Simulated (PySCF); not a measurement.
# SiS: what the fields show

```xyz
2

Si    0.0000    0.0000   -1.0314
S     0.0000    0.0000    0.9026
```

Computed with PBE0/x2c-TZVPPall, spin-free X2C-1e, Gaussian nucleus, at a bond length of 1.934 Å (PySCF 2.14.0).

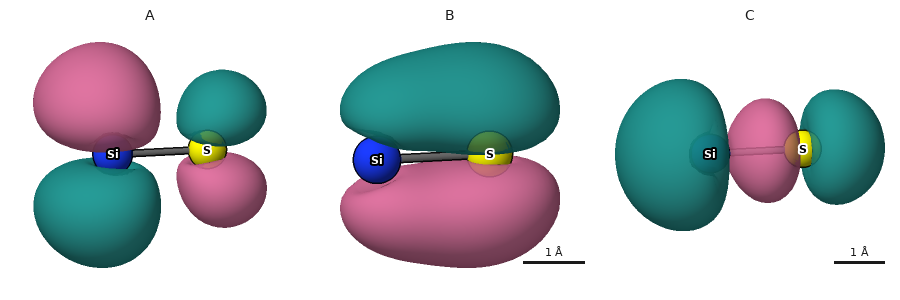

Figure 1. Three frontier orbitals, each drawn at the value that holds 80 % of its norm (teal and pink are the two phases), in no order; of a degenerate pair one member is drawn.

### Name the orbitals and rank them from lowest to highest energy.

Orbital B: π, occupied, −8.20 eV; mainly on S (75 %).
Orbital C: σ, occupied, −8.02 eV; shared between the atoms (Si 60 %, S 40 %).
Orbital A: π, empty, −2.30 eV; mainly on Si (80 %).

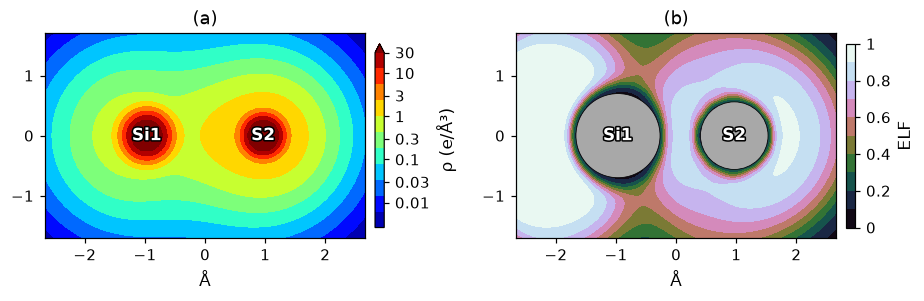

Figure 2. (a) total electron density; (b) electron localisation function on a plane that holds the molecular axis. Grey discs cover the atomic cores in the ELF map.

### Read the bonding off the picture.

Atoms in the plane: Si and S. Si–S (1.93 Å): ρ is about 1.1 e/Å³ halfway; the ELF peaks at about 0.85 between the atoms; a covalent bond. The ELF also peaks beside Si1 and S2, away from the bonds: lone-pair regions.

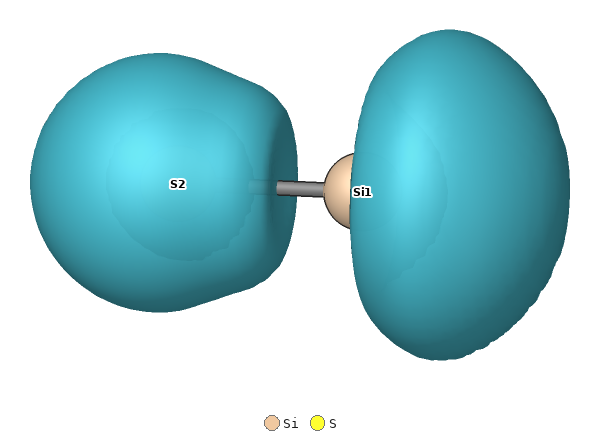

Figure 3. Isosurface of the ELF at 0.75 (cyan), seen from one side. Core shells and regions of very low density are left out.

### Where are the electrons localised?

The ELF exceeds this value in one region on S in which the atom's valence shell and bonds are merged and one lobe on Si, pointing away from the bonds (lone pairs).

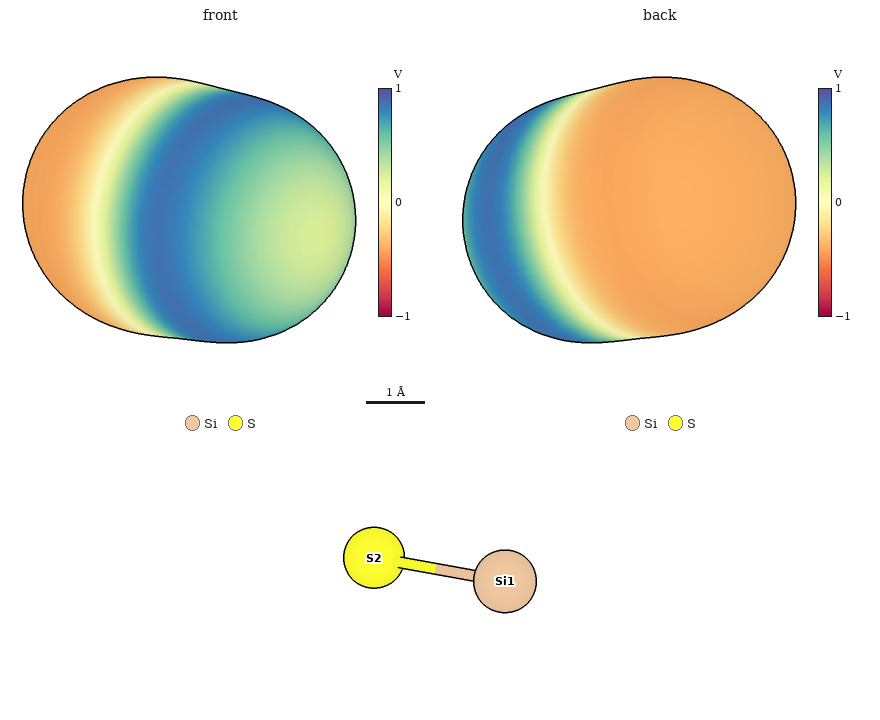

Figure 4. The molecular electrostatic potential painted on the density surface at 0.001 e/bohr³, seen from the front and from behind; the colour scale runs from red (negative) to blue (positive). The bare structure is drawn below in the same view.

### Describe the electrostatic potential map.

The most negative region (about −0.4 V) lies over S2, the most positive (about +0.9 V) over Si1.
